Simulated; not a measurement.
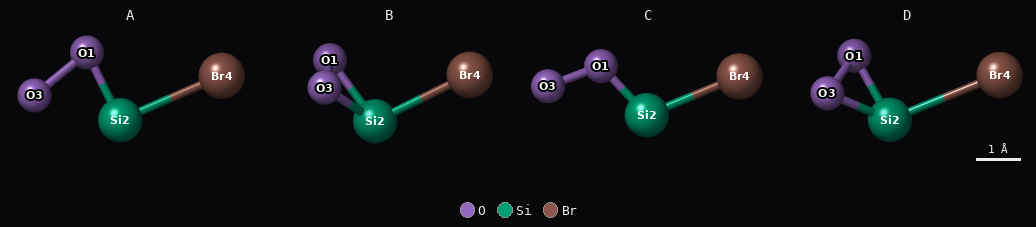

4 geometries from one relaxation of SiO₂Br (charge −1), in shuffled order. The picture is a ball-and-stick view, seen face on.

It is one of the separated reactants of a reaction.

The calculation used RKS PBE-D4/def2-SVPD. Settings: force threshold 0.03 eV/Å; at most 250 steps.

### Put them in the order of the run, from the start to the converged end.

C, A, D, B. They are steps 0, 6, 9, 15, at +49.2 kcal/mol, +18.2 kcal/mol, +5.50 kcal/mol relative to the last. O3 moves most after the best rigid fit: 0.97 Å. Largest moves by element: O 0.97 Å, Br 0.45 Å, Si 0.43 Å. Near-neighbour distances that change, for instance: Si2–O3 2.367 → 1.764 Å, O1–O3 1.320 → 1.551 Å, O1–Si2 1.533 → 1.764 Å, Si2–Br4 2.297 → 2.498 Å. New bonds form, among them: Si2–O3 (2.37 → 1.76 Å). Bond angles that change, for instance: Si2–O1–O3 111.9° → 63.9°, O1–Si2–Br4 110.4° → 102.6°. Groups turn about O1–Si2 by about 70°. The energy falls by 49.2 kcal/mol in 13 accepted moves (15 points after the start). The largest force component goes from 6.5 to 0.0012 eV/Å. The line search rejected the trial steps at points 3, 12 of the run. The run took 30 s on 2 threads of Arm Neoverse V2, on a shared host.
